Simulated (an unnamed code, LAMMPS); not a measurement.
# Glassy 63B2O3-37K2O (mol %) (128 atoms): where an added charge goes, part 2 of 4

Aim: add and remove one electron in glassy 63B2O3-37K2O (mol %) (128 atoms), with atoms held and relaxed, and read trapping energy and localisation.

unnamed code; Kohn-Sham DFT, PBE, PAW (set soft_2), plane waves.

The cell: 38 B, 22 K and 68 O. The quench rate of 50 K/ps is orders of magnitude faster than experiment. The network of bonds at the start is that of the classical potential that made the cell. Sampling is at Γ alone, for a cell whose shortest periodic width is 12 Å.

So far. Step 2 (Single point at the start): The r.m.s. force at the start is 1.00 eV/Å. Step 3 (Relaxation): The relaxation converged after 44 steps, 23.0 eV below its start, with a largest force component of 0.043 eV/Å.

### Step 4. Single point at the relaxed geometry

One more single point at the end of the walk gives the fuller output and checks the residual forces.

input.yaml

```yaml
crystal:
  lattice:
    - [12.32522, 0.0, 0.0]
    - [0.0, 12.32522, 0.0]
    - [0.0, 0.0, 12.32522]
  atoms:
    - { symbol: B, position: [0.1685, 0.12471, 0.47714] }
    - { symbol: B, position: [0.17875, 0.64299, 0.23177] }
    - { symbol: B, position: [0.85715, 0.40193, 0.4772] }
    - { symbol: B, position: [0.59281, 0.32167, 0.74645] }
    - { symbol: B, position: [0.90037, 0.55829, 0.81952] }
    - { symbol: B, position: [0.44963, 0.20645, 0.45269] }
    [... 116 atom lines left out ...]
    - { symbol: O, position: [0.53502, 0.21217, 0.52174] }
    - { symbol: O, position: [0.89935, 0.66825, 0.83608] }
    - { symbol: O, position: [0.86203, 0.52406, 0.4353] }
    - { symbol: O, position: [0.86626, 0.67942, 0.55699] }
    - { symbol: O, position: [0.82783, 0.52261, 0.73931] }
    - { symbol: O, position: [0.90687, 0.31644, 0.8138] }
kpoints:
  mp_grid: { grid: [1, 1, 1] }
hamiltonian:
  xc: pbe
scf:
  occupations: { method: gaussian, width: 0.025 }
output:
  forces: true
  stress: true
  populations: intrinsic
  dos:
    method: { smearing: { sigma: 0.15 } }
    de: 0.1
    projected: { site_lists: { B: [B], K: [K], O: [O] } }
  eigenvalues: true
  write_density: true
  write_potential: true
  volumetric_format: npy
  elf: true
```

The run is started by

```console
> dft run input.yaml --threads 4 --pin off --max-ram 8192MiB --backend cpu --events-out ev --progress --plain --runs-dir out
```

Numbers of over 12 decimals in the logs are rounded to 6 here.

The program printed:

```text
[...]
Crystal: 128 atoms, lattice volume = 1872.337 Å³
Basis set: ecut = 420 eV, 36449 PW (Γ), exchange–correlation on 180×180×180 points (8 copies of the dense FFT grid, shifted against one another)
Bands: 488, of which v1, the nominal top of the filled ones, is band 360 counted from 1 (359 counted from 0)
Symmetry: 1 space group operations
[...]
k-points: 1
[...]
SCF iter   1: F=—  HF=-78452.404801 eV  |F-HF|=—  |Δ(HF+E_count)|=         —  Δρ=3.14e-3  dr2=2.89e-1  ethr=1.77e-3  ⟨swp⟩=7.0  Hψ=2332  notcnv=0  defer=81
[...]
SCF iter  11: F=-78452.388062 eV  HF=-78452.388062 eV  |F-HF|=3.07e-9  |Δ(HF+E_count)|=   1.82e-8  Δρ=7.45e-7  dr2=1.22e-8  ethr=1.39e-11  ⟨swp⟩=23.0  Hψ=4410  notcnv=0
SCF 1 converged in 11 iterations: F = -78452.388062 eV  dr2 = 1.22e-8
[...]
WARN: The input density's exchange-correlation potential varies sharply where the density is thin. Do not read a vacuum level from v_tot or v_xc, or from such a field of the output density. On a cell that repeats whose density bears no net charge and no dipole along the vacuum's axis use v_es (v_loc + v_h of the components); [...]
SCF converged after 11 iterations
Free energy (F): -78452.388062 eV
[...]
Internal energy: -78452.388062 eV  (E = F + TS)
E sigma→0 (E₀):  -78452.388062 eV
Fermi energy:    4.473588 eV
[...]
--- Forces (eV/Å), atoms counted from 1 ---
  atom   1  B     -0.02789631    -0.00908357     0.02577284
  atom   2  B     -0.01173850     0.00178527    -0.00049611
  atom   3  B      0.00619171    -0.00257500    -0.00270023
  atom   4  B     -0.00186019    -0.01789411     0.01591541
  atom   5  B      0.01040210     0.00658580     0.00626062
  atom   6  B      0.00604264    -0.00676264     0.00302186
  atom   7  B      0.00636810    -0.00061948     0.00417574
  atom   8  B      0.00402930     0.00869396    -0.00777583
  atom   9  B      0.01260747    -0.00492484     0.00906539
  atom  10  B      0.00900348    -0.00627545     0.00148239
  atom  11  B      0.00852281    -0.00308862    -0.00748169
  atom  12  B     -0.01107281    -0.00439151    -0.00201928
  atom  13  B     -0.00708973     0.01336543    -0.01096080
  atom  14  B      0.00930949    -0.00533932    -0.01008908
[...]
atom 127  O     -0.01188365     0.00731635    -0.00706256
  atom 128  O     -0.00223733    -0.00425236    -0.01004271
  max |Σ_I F_I| component: 1.99e-5 eV/Å
--- Stress (GPa, compression-positive) ---
       -0.142333       0.096550      -0.194972
        0.096560      -1.301751      -0.214065
       -0.194976      -0.214073      -0.434644
  P = ⅓ Tr σ = -0.6262 GPa (-6.262 kbar)
--- Band table (eV) ---
[...]
--- intrinsic populations: 128 sites ---
  site symbol       q [e]
     0      B      2.4945
     1      B      2.4755
     2      B      2.4135
[...]
127      O      6.5451
  spilling = 0.000000 (of n_electrons = 720.000000)
```

Elapsed: 32 s, on 4 threads of Intel Xeon Platinum 8375C at 2.90GHz (Ice Lake), shared host; peak memory 3 GiB; 2 min of CPU time.

The program notes that the exchange-correlation potential is rough where the density is thin.

The run gave:

- free energy: -78452.3881 eV
- free energy per atom: -612.9093 eV/atom
- SCF cycles: 11
- pressure: -0.6262 GPa
- r.m.s. force component: 0.00882 eV/Å
- longest force: 0.04605 eV/Å
- Fermi energy: 4.474 eV
- gap (highest filled to lowest empty level): 2.004 eV

Intrinsic-atomic-orbital charges by element and coordination:

| element | coordination | atoms | mean charge (e) | spread | least | most |
| --- | --- | --- | --- | --- | --- | --- |
| B | all | 38 | 0.546 | 0.0441 | 0.459 | 0.622 |
| B | 3 | 29 | 0.543 | 0.0479 | 0.459 | 0.622 |
| B | 4 | 9 | 0.556 | 0.0262 | 0.516 | 0.590 |
| K | all | 22 | 0.883 | 0.0136 | 0.857 | 0.923 |
| K | 3 | 2 | 0.892 | 0.0026 | 0.889 | 0.894 |
| K | 5 | 6 | 0.876 | 0.0135 | 0.857 | 0.899 |
| K | 6 | 8 | 0.881 | 0.0088 | 0.872 | 0.897 |
| K | 7 | 3 | 0.895 | 0.0196 | 0.879 | 0.923 |
| K | 8 | 2 | 0.886 | 0.0092 | 0.877 | 0.895 |
| K | 9 | 1 | 0.877 | 0 | 0.877 | 0.877 |
| O | all | 68 | -0.591 | 0.152 | -0.999 | -0.381 |
| O | 2 | 5 | -0.458 | 0.0121 | -0.474 | -0.437 |
| O | 3 | 26 | -0.513 | 0.0753 | -0.846 | -0.381 |
| O | 4 | 21 | -0.587 | 0.113 | -0.877 | -0.494 |
| O | 5 | 15 | -0.755 | 0.167 | -0.999 | -0.506 |
| O | 6 | 1 | -0.889 | 0 | -0.889 | -0.889 |

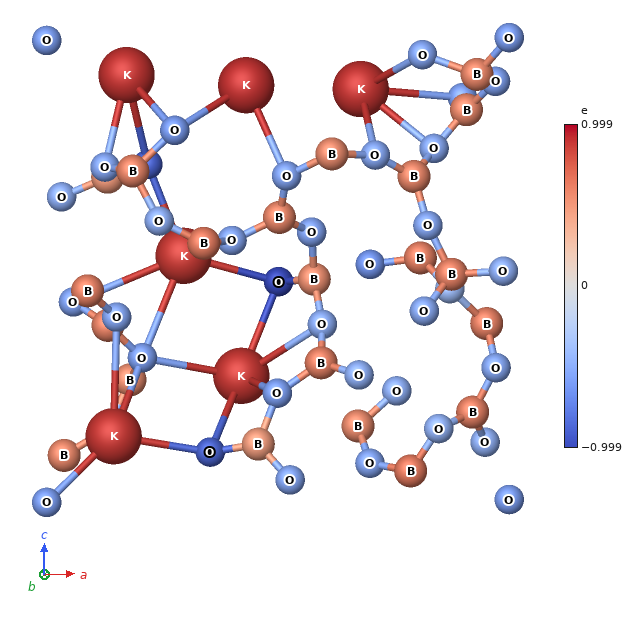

Atoms coloured by intrinsic-atomic-orbital charge. Drawn is a slice 4 Å thick, seen along the normal of the ac plane. Bonds to atoms that aren't drawn are left out.

Density of states as counts of states in windows of 1 eV (from the Fermi level), total and the larger projections:

| from (eV) | to (eV) | total | O p | B p | K s | K p |
| --- | --- | --- | --- | --- | --- | --- |
| -14 | -13 | 79.1 | 0.8 | 0.3 | 0.1 | 77.3 |
| -13 | -12 | 8.8 | 0.1 | 0.0 | 0.0 | 8.6 |
| -12 | -11 | 7.7 | 5.4 | 0.6 | 0.0 | 0.1 |
| -11 | -10 | 20.2 | 14.0 | 2.2 | 0.0 | 0.1 |
| -10 | -9 | 25.2 | 17.2 | 4.6 | 0.0 | 0.1 |
| -9 | -8 | 29.6 | 20.0 | 7.6 | 0.0 | 0.1 |
| -8 | -7 | 27.6 | 18.9 | 7.3 | 0.0 | 0.1 |
| -7 | -6 | 25.8 | 18.4 | 5.3 | 0.1 | 0.2 |
| -6 | -5 | 46.0 | 35.0 | 7.0 | 0.4 | 0.2 |
| -5 | -4 | 55.8 | 46.8 | 5.3 | 0.4 | 0.3 |
| -4 | -3 | 70.1 | 64.0 | 3.0 | 0.5 | 0.2 |
| -3 | -2 | 71.8 | 68.2 | 1.4 | 0.4 | 0.2 |
| -2 | -1 | 27.0 | 25.7 | 0.4 | 0.2 | 0.1 |
| -1 | 0 | 1.1 | 1.1 | 0.0 | 0.0 | 0.0 |
| 0 | 1 | 1.2 | 0.0 | 0.0 | 1.0 | 0.0 |
| 1 | 2 | 4.2 | 0.2 | 0.0 | 3.3 | 0.0 |
| 2 | 3 | 7.7 | 0.3 | 0.1 | 5.4 | 0.1 |
| 3 | 4 | 22.8 | 2.0 | 6.2 | 7.5 | 0.1 |
| 4 | 5 | 47.7 | 5.6 | 16.0 | 5.9 | 0.1 |

Between -26 and -14 eV lie 180 more states.

The stored curve holds about 676 of the 720 electrons; the rest, give or take the few that broadening carries across the Fermi level, lie in deeper levels below its range.

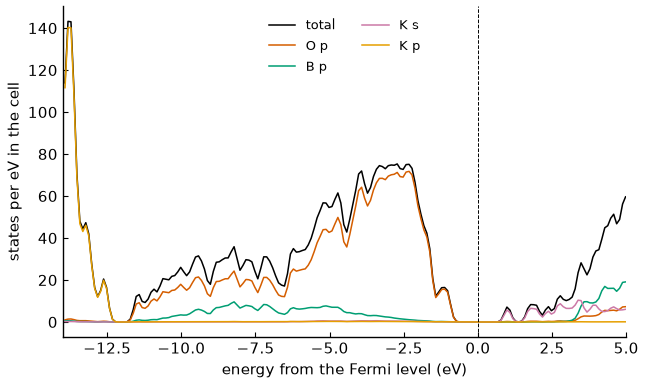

Total and projected density of states, with the broadening of the input.

The levels nearest the highest filled one (over half full), pooled over k-points and spins:

| level less the highest filled one (eV) | occupation |
| --- | --- |
| -0.624 | 2 |
| -0.558 | 2 |
| -0.311 | 2 |
| -0.234 | 2 |
| -0.0711 | 2 |
| 0 | 2 |
| 2.00 | 0 |
| 2.74 | 0 |
| 2.98 | 0 |
| 3.36 | 0 |
| 3.68 | 0 |
| 3.82 | 0 |

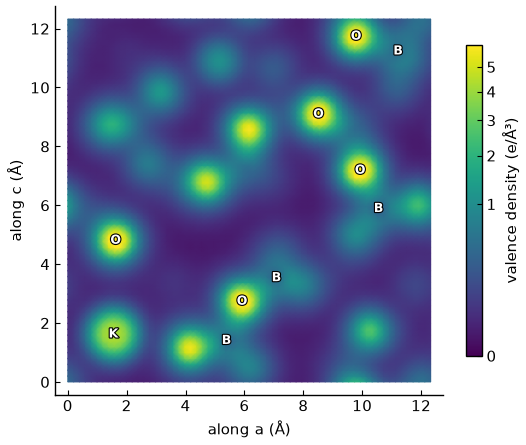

Valence density in the ac plane at fractional y = 0.398, with atoms of B and K and O within 0.2 Å of it. It is the smooth field of the valence electrons, not physical close to the nuclei. The colour scale is stretched toward low values.

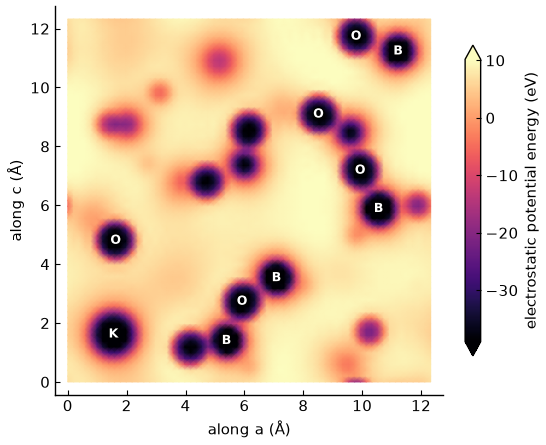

Electrostatic potential energy in the ac plane at fractional y = 0.398, with atoms of B and K and O within 0.2 Å of it. With pseudopotentials it is smooth inside the atoms' cores, unlike the true potential.

Between filled and empty levels lie 2.00 eV (at Γ alone); a semilocal functional tends to put such gaps too low. In a disordered cell it changes from sample to sample, and tail or defect levels can set it. Mean intrinsic-atomic-orbital charges: B +0.55, K +0.88, O -0.59 e. The largest share in the top eV of filled states is O p (97 % of the projected weight), and in the lowest eV of empty states K s (88 % of the projected weight).

### Step 5. An extra electron, atoms held

The electron count changes by one with the atoms held: a vertical process, on a uniform background, with spin and a narrow Fermi–Dirac smearing. Its energy against the neutral cell hangs on the program's zero of potential.

input.yaml

```yaml
crystal:
  lattice:
    - [12.32522, 0.0, 0.0]
    - [0.0, 12.32522, 0.0]
    - [0.0, 0.0, 12.32522]
  atoms:
    [... the 128 atom lines of step 4 ...]
total_charge: -1
kpoints:
  mp_grid: { grid: [1, 1, 1] }
hamiltonian:
  xc: pbe
scf:
  occupations: { method: fermi_dirac, width: 0.01 }
  lower_state_search: "off"
output:
  forces: true
  stress: true
  populations: true
  dos:
    method: { smearing: { sigma: 0.15 } }
    de: 0.1
    projected: { site_lists: { B: [B], K: [K], O: [O] } }
  eigenvalues: true
  write_density: true
  write_potential: true
  volumetric_format: npy
magnetization:
  spin_polarized: true
  initial_magnetization: 1
```

The program printed:

```text
[...]
Crystal: 128 atoms, lattice volume = 1872.337 Å³
Basis set: ecut = 420 eV, 36449 PW (Γ), exchange–correlation on 180×180×180 points (8 copies of the dense FFT grid, shifted against one another)
Bands: 489, of which v1, the nominal top of the filled ones, is band 361 counted from 1 (360 counted from 0)
Symmetry: 1 space group operations
[...]
k-points: 1
[...]
Starting moments: Σ|m| = 1 μB on 128 of 128 sites
[...]
SCF iter   1: F=—  HF=-78490.251243 eV  |F-HF|=—  |Δ(HF+E_count)|=         —  Δρ=3.57e-2 (↑3.52e-2 ↓3.57e-2)  dr2=1.23e2  dr2_m=9.63e-3  M=1.000 μB ∫|m|=1.010 μB  β_m=1.00  ethr=3.10e-3  ⟨swp⟩=7.0  Hψ=4424  notcnv=0  defer=206
[...]
spin=Collinear: Resta preconditioning applied to the charge; magnetization (m = ρ↑ − ρ↓) channel mixes plain (no charge-response kernel on spin).
SCF iter   2: F=—  HF=-78464.909458 eV  |F-HF|=—  |Δ(HF+E_count)|=         —  Δρ=2.24e-2 (↑2.23e-2 ↓2.24e-2)  dr2=5.24e1  dr2_m=3.96e-4  M=1.000 μB ∫|m|=1.025 μB  β_m=0.30  ethr=3.10e-3  ⟨swp⟩=2.5  Hψ=1684  notcnv=0  defer=245
[...]
SCF iter   8: F=—  HF=-78446.962302 eV  |F-HF|=—  |Δ(HF+E_count)|=   2.59e-2  Δρ=3.15e-4 (↑3.15e-4 ↓2.72e-4)  dr2=7.65e-3  dr2_m=5.11e-4  M=1.000 μB ∫|m|=1.010 μB  β_m=0.30  ethr=4.54e-6  ⟨swp⟩=4.0  Hψ=1310  notcnv=0  defer=244
[...]
spin-set hold released at iteration 8 (site moments contracting): the magnetisation degrees of freedom join the quasi-Newton model from the next iteration; the mixer history was flushed
SCF iter   9: F=—  HF=-78446.965024 eV  |F-HF|=—  |Δ(HF+E_count)|=   2.72e-3  Δρ=2.33e-4 (↑2.33e-4 ↓1.82e-4)  dr2=5.72e-3  dr2_m=2.94e-4  M=1.000 μB ∫|m|=1.011 μB  β_m=0.65  ethr=1.06e-6  ⟨swp⟩=3.0  Hψ=1009  notcnv=0  defer=244
[...]
SCF iter  18: F=-78446.971766 eV  HF=-78446.971766 eV  |F-HF|=6.69e-10  |Δ(HF+E_count)|=   1.24e-7  Δρ=6.16e-7 (↑6.16e-7 ↓5.74e-7)  dr2=3.11e-8  dr2_m=1.91e-10  M=0.998 μB ∫|m|=1.007 μB  ethr=1.28e-11  ⟨swp⟩=8.0  Hψ=5766  notcnv=0
SCF 1 converged in 18 iterations: F = -78446.971766 eV  dr2 = 3.11e-8
[...]
SCF converged after 18 iterations
Magnetization: 0.9984 μB (360.9992 up, 360.0008 down)
Absolute magnetization: 1.0085 μB (∫|ρ↑−ρ↓|, with the PAW one-centre terms)
[...]
Per-site moments (μB) at R_I (Å): [(0.000140441, 0.556852), (0.000124318, 0.545219), (7.120193247138442e-6, 0.596193), (3.299158091141573e-5, 0.606391), (1.5269814022860727e-5, 0.565382), [...]
Free energy (F): -78446.971766 eV
[...]
Internal energy: -78446.971638 eV  (E = F + TS)
E sigma→0 (E₀):  -78446.971702 eV
Entropy (-TS):   -0.000128 eV (-0.001 meV/atom)
Fermi energy:    5.519490 eV
[...]
--- Forces (eV/Å), atoms counted from 1 ---
  atom   1  B      0.08760848    -0.15990540     0.11236265
  atom   2  B      0.03651581     0.20955890    -0.07846417
  atom   3  B     -0.00576282     0.06258595     0.03762872
  atom   4  B     -0.10925216    -0.02393662     0.01389239
  atom   5  B     -0.01486488     0.12892309     0.00253047
  atom   6  B      0.04294084    -0.05638806    -0.00389878
  atom   7  B     -0.00224973     0.06648594    -0.00165222
  atom   8  B     -0.04717945    -0.08038805    -0.03119501
  atom   9  B      0.02311066     0.04182132     0.01996991
  atom  10  B     -0.04264504    -0.00406139    -0.03228858
  atom  11  B     -0.07870416    -0.09170339    -0.06776562
  atom  12  B      0.04245072     0.00742948     0.03968858
  atom  13  B     -0.08194060     0.12265842     0.02507726
  atom  14  B     -0.19780615    -0.05781879    -0.08229105
[...]
atom 127  O      0.02595954    -0.07765037    -0.05534566
  atom 128  O     -0.01091952    -0.00757925    -0.00297850
  max |Σ_I F_I| component: 4.41e-5 eV/Å
--- Stress (GPa, compression-positive) ---
       -0.256330       0.092662      -0.156136
        0.092672      -1.451970      -0.159874
       -0.156139      -0.159881      -0.650338
  P = ⅓ Tr σ = -0.7862 GPa (-7.862 kbar)
--- Band table (eV) ---
[...]
--- Löwdin populations: 128 sites ---
  site symbol       q [e]    m [muB]
     0      B      2.4786     0.0001
     1      B      2.4571     0.0002
     2      B      2.3973     0.0001
[...]
127      O      6.4824     0.0001
  spilling = 0.007722 (of n_electrons = 721.000000)
```

Elapsed: 86 s, on 4 threads; peak memory 4.8 GiB; 5.4 min of CPU time.

An extra electron, atoms held: the energy stands 5.42 eV above that of the reference, with a moment of 1.00 μB.

The levels nearest the highest filled one (over half full), pooled over k-points and spins:

| level less the highest filled one (eV) | occupation |
| --- | --- |
| -2.10 | 1 |
| -2.03 | 1 |
| -2.03 | 1 |
| 0 | 0.999 |
| 0.143 | 0.001 |
| 0.730 | 0 |
| 0.797 | 0 |
| 0.878 | 0 |

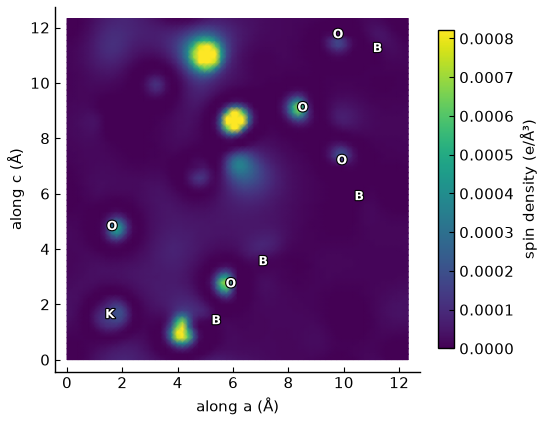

Spin density in the ac plane at fractional y = 0.398, with atoms of B and K and O within 0.2 Å of it.

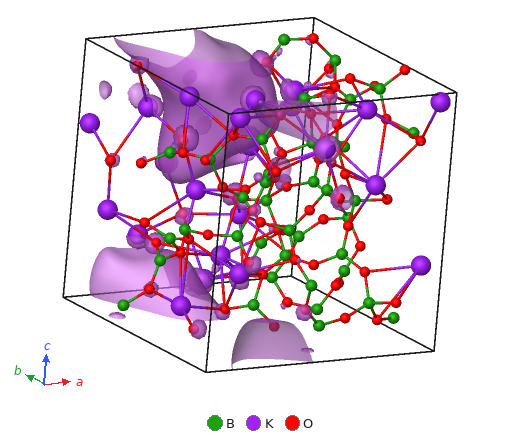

Surface of spin density = 0.0016 e/Å³, which holds about 70 % of the integral of its size.

[end of part 2 of 4]

[Logs are printed without paths, hosts, clocks, repeated set-up lines and the standing remarks that a program may print on its own settings, such as how far it seeks lower states.]

[Hosts, paths, dates, database ids (printed as entryN), source tags and the programs' standing remarks are cut or masked in the printed files.]
